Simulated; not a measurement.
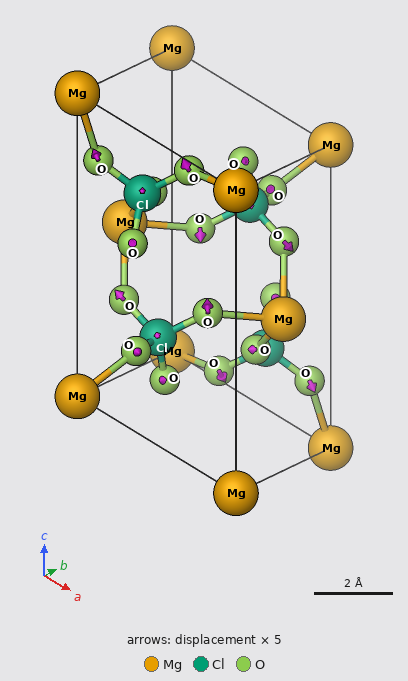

This is a relaxation of crystalline MgCl$_{2}$O$_{8}$ (set up in P2_1/c). The starting structure is drawn; purple arrows show the displacements, magnified 5 times.

The picture is a ball-and-stick view of the cell of the calculation, seen slightly off an axis.

Method: DFT, PBE, plane-wave PAW, default files, scalar-relativistic.

Input file:
```yaml
crystal:
  lattice:
    - [4.85705, 0.0, 0.0]
    - [0.0, 8.41719, 0.0]
    - [-3.7892867554, 0.0, 6.9011297876]
  atoms:
    - { symbol: Mg, position: [0.0, 0.0, 0.0] }
    - { symbol: Mg, position: [0.0, 0.5, 0.5] }
    - { symbol: Cl, position: [0.3101, 0.333, 0.2442] }
    - { symbol: Cl, position: [0.6899, 0.833, 0.2558] }
    - { symbol: Cl, position: [0.6899, 0.667, 0.7558] }
    - { symbol: Cl, position: [0.3101, 0.167, 0.7442] }
    - { symbol: O, position: [0.2717, 0.1649, 0.2119] }
    - { symbol: O, position: [0.7283, 0.6649, 0.2881] }
    - { symbol: O, position: [0.7283, 0.8351, 0.7881] }
    - { symbol: O, position: [0.2717, 0.3351, 0.7119] }
    - { symbol: O, position: [0.064, 0.3853, 0.2817] }
    - { symbol: O, position: [0.936, 0.8853, 0.2183] }
    - { symbol: O, position: [0.936, 0.6147, 0.7183] }
    - { symbol: O, position: [0.064, 0.1147, 0.7817] }
    - { symbol: O, position: [0.6143, 0.3493, 0.4192] }
    - { symbol: O, position: [0.3857, 0.8493, 0.0808] }
    - { symbol: O, position: [0.3857, 0.6507, 0.5808] }
    - { symbol: O, position: [0.6143, 0.1507, 0.9192] }
    - { symbol: O, position: [0.3005, 0.4203, 0.0882] }
    - { symbol: O, position: [0.6995, 0.9203, 0.4118] }
    - { symbol: O, position: [0.6995, 0.5797, 0.9118] }
    - { symbol: O, position: [0.3005, 0.0797, 0.5882] }
kpoints:
  mp_grid: { grid: [5, 3, 3] }
scf:
  occupations: { method: fermi_dirac, width: 0.02 }
hamiltonian:
  xc: pbe
  pseudopotentials: { kind: paw }
output:
  forces: true
  stress: true
  populations: true
  efg:
    quadrupole_moments_barn: { Mg: 0.1994, Cl: -0.08112, O: -0.02558 }
    contact_densities: true
relax:
  f_tol: 0.02
  max_steps: 60
```

Run as
```bash
dft run input.yaml --threads 2 --pin off --max-ram 5120MiB --backend cpu --events-out ev --progress --plain --runs-dir out
```

Which element moves most?

Oxygen: up to 0.092 Å, against 0.036 Å for chlorine.

What did the optimiser do to the structure, and how much energy did it gain?

The largest moves, 0.092 Å, are those of O15, O16, O17 and O18. O17 goes along [1 −1 −1]. Largest moves by element: O 0.092 Å, Cl 0.036 Å. Mg stays in place. The cell stays as it was. Near-neighbour distances that change, for instance: Mg1–O12 2.121 → 2.082 Å, Cl3–O11 1.432 → 1.468 Å, Cl3–O7 1.434 → 1.464 Å, Mg1–O7 2.081 → 2.066 Å. Bond angles that change, for instance: O9–Cl5–O21 114.3° → 111.3°, O13–Cl5–O17 110.0° → 107.9°, O9–Cl5–O17 104.2° → 106.3°. The space group stays P2_1/c (No. 14). Over 6 geometry steps the energy falls by 18.1 meV per atom. Largest force component: 1.7 eV/Å at the start, 0.0049 eV/Å at the end.

Cost: the run behind this (22 atoms in its input) needed 2.8 min (wall time) on 2 threads of Arm Neoverse N1, with a peak memory of 0.81 GiB. The host was shared with other jobs. The program was a development build.
